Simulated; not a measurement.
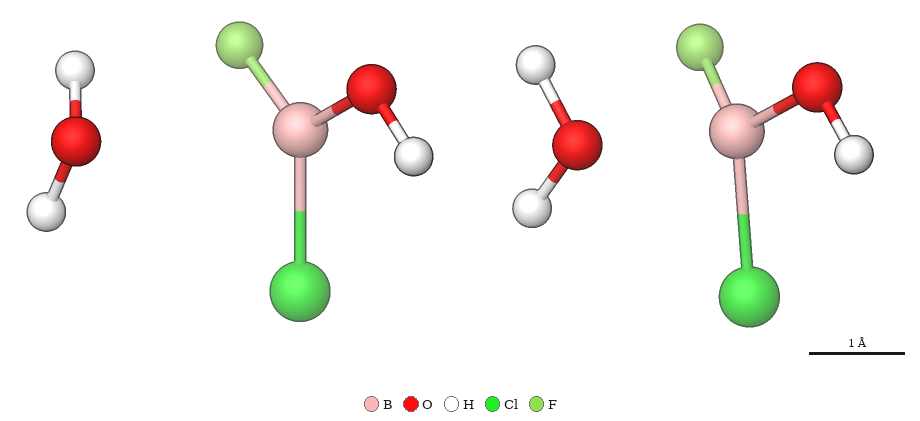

Two geometries of BH3O2ClF, drawn at one scale. One is the start of a relaxation, the other its converged end. Style: ball-and-stick. Shown at a tilt.

These are results of RKS r2SCAN-D4/def2-SVP, not measurements. Set-up: no spin polarisation; force threshold 0.03 eV/Å; at most 50 steps.

Q: Which of the two is the end point?

A: The right one is the relaxed one. The run was meant to prepare an end point of a later path (reaction) calculation, from a guessed geometry; whether the relaxed structure still is that end point isn't judged here. The largest move after the best rigid fit is that of an O atom, 0.47 Å. By element the largest moves are O 0.47 Å, H 0.31 Å, B 0.26 Å, F 0.14 Å, Cl 0.14 Å. Some distances before and after: B–O 2.605 → 1.898 Å, B–Cl 1.788 → 1.835 Å, B–F 1.327 → 1.349 Å, B–O 1.340 → 1.361 Å. Bond angles that change, for instance: O–B–Cl 122.8° → 119.5°, H–O–H 102.7° → 105.5°, Cl–B–F 117.7° → 115.4°. The energy falls by 9.44 kJ/mol in 9 geometry steps. Largest force component: 0.79 eV/Å at the start, 0.011 eV/Å at the end.

Time and hardware: the r2SCAN-D4/def2-SVP relaxation behind this (8 atoms in its input) needed 27 s of wall time on 2 threads of AMD EPYC 7R43 (Zen 3), with a peak memory of 0.17 GiB. The host was shared, and the program was a development build.
